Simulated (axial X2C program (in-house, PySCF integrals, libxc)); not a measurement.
## Relativistic diatomic calculation, with input and output: ThH⁺

System: ThH⁺, single determinant with M_S = 1 and |Λ| = 2.
Method: PBE0, spin-free X2C-1e, Th dyall-v3z, H dyall-v3z (cores contracted) (axial X2C program (in-house, PySCF integrals, libxc)).

### Input file
```
{"zs": [90, 1], "q": 1, "bas": ["dyall-v3z", "dyall-v3z"], "levels": ["PBE0", "HF", "PBE", "PBEsol"], "cc": false, "r0": 2.07}
```

The line is the task of a batch: nuclear charges, charge, bases, the levels to run, a first guess of the distance and further settings. This report covers PBE0 without spin-orbit coupling. The log is that of the reference distance 1.988 Å, started from orbitals converged before.

The run was one of a batch that the task file lists, launched with:
```bash
python <driver script> task.json out
```

### The program's output
```
spin-free X2C-1e  PBE0
basis functions 244  fitting functions 1036  grid points 5068
iter        total energy     max residual
   1     -26456.349764386     1.43e-05
   2     -26456.349764399     1.74e-05
   3     -26456.349764405     7.32e-06
   4     -26456.349764412     5.36e-06
   5     -26456.349764416     2.22e-06
   6     -26456.349764417     1.32e-06
converged
one-electron -35956.64171167  Coulomb 9942.46058982  exact exchange -114.77080345  xc functional -351.35455390  nuclear repulsion 23.95671478
```

### The points of the curve

| R (Å) | E (hartree) | dipole (D; origin at the first atom, positive when the second is positive) | highest filled (eV) | lowest empty (eV) |
| --- | --- | --- | --- | --- |
| 1.730 | −26456.332754 | −1.65 | −9.93 | −7.81 |
| 1.809 | −26456.342255 | −1.83 | −9.99 | −7.85 |
| 1.869 | −26456.346601 | −1.96 | −10.03 | −7.88 |
| 1.928 | −26456.349000 | −2.09 | −10.07 | −7.91 |
| 1.988 | −26456.349764 | −2.21 | −10.11 | −7.94 |
| 2.058 | −26456.348960 | −2.35 | −10.16 | −7.97 |
| 2.127 | −26456.346671 | −2.49 | −10.20 | −8.00 |
| 2.217 | −26456.342036 | −2.65 | −10.25 | −8.04 |
| 2.326 | −26456.334462 | −2.83 | −10.32 | −8.09 |
| 2.485 | −26456.321093 | −3.06 | −10.40 | −8.15 |
| 2.704 | −26456.300614 | −3.29 | −10.50 | −8.23 |
| 2.982 | −26456.274558 | −3.31 | −10.55 | −8.29 |

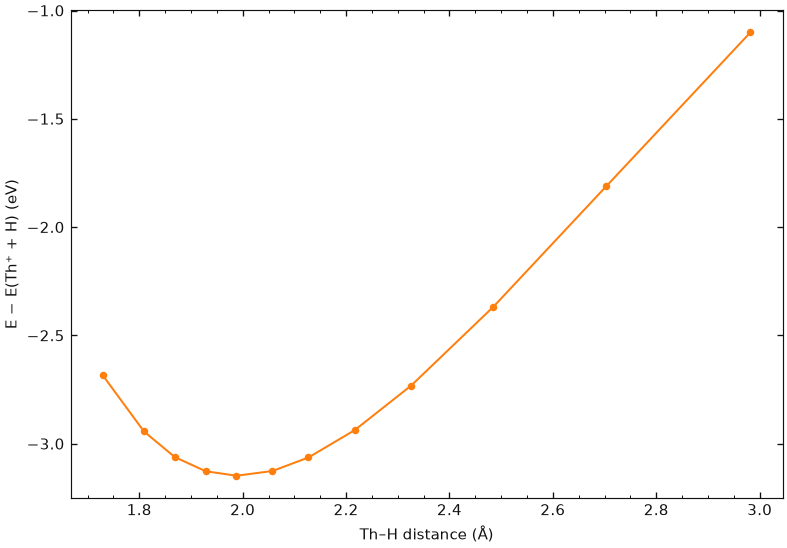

Fig. 1: Energy at 12 bond lengths, for one set of occupations held fixed; the line joins the points. A polynomial of degree 6 through 9 points gives rₑ = 1.990 Å, ωₑ = 1670 cm⁻¹, ωₑxₑ = 16 cm⁻¹ and Bₑ = 4.242 cm⁻¹. The minimum lies 3.15 eV below Th⁺ + H, each computed as one determinant at the same level.

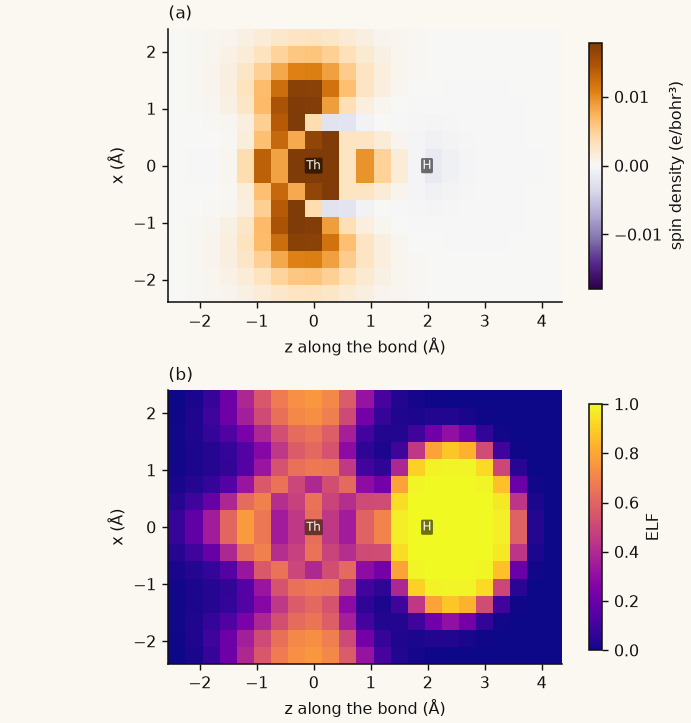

Fig. 2: (a) spin density; (b) electron localisation function, in a plane that holds the axis, at 1.99 Å, on points 0.3 Å apart (one half computed, the other mirrored); the structure near the nuclei is finer than these points.

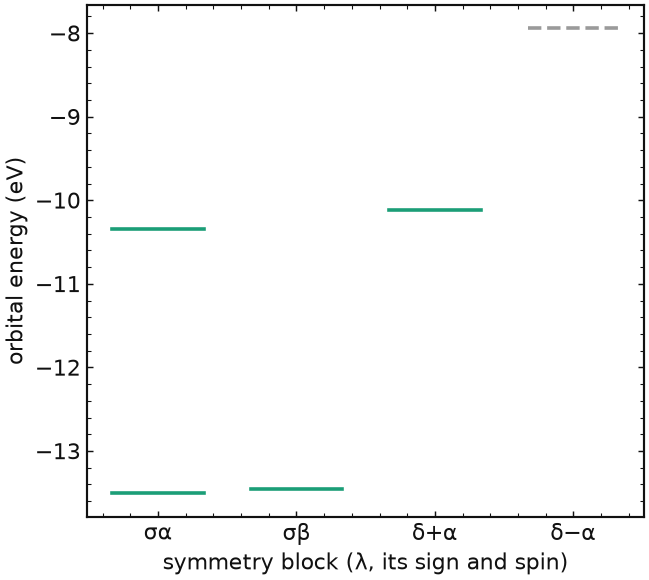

Fig. 3: Orbital energies near the frontier at 1.99 Å, filled (solid) and empty (dashed); a label such as π−α means λ = −1 and α spin. The highest filled orbital (δ+α; 87 % Th d, 13 % Th f) lies at −10.11 eV, the lowest empty one (δ−α; 98 % Th d, 2 % Th f) at −7.94 eV.

### Results in brief

| quantity | value |
| --- | --- |
| outcome | converged |
| bond length rₑ | 1.990 Å |
| ωₑ | 1670 cm⁻¹ |
| energy at the minimum | −26456.34977 hartree |
| depth below the fragments | 3.15 eV |
| largest ⟨S²⟩ along the curve | 2.06 |
| hardware | 1 CPU thread, shared host |
| wall time | 18 s |
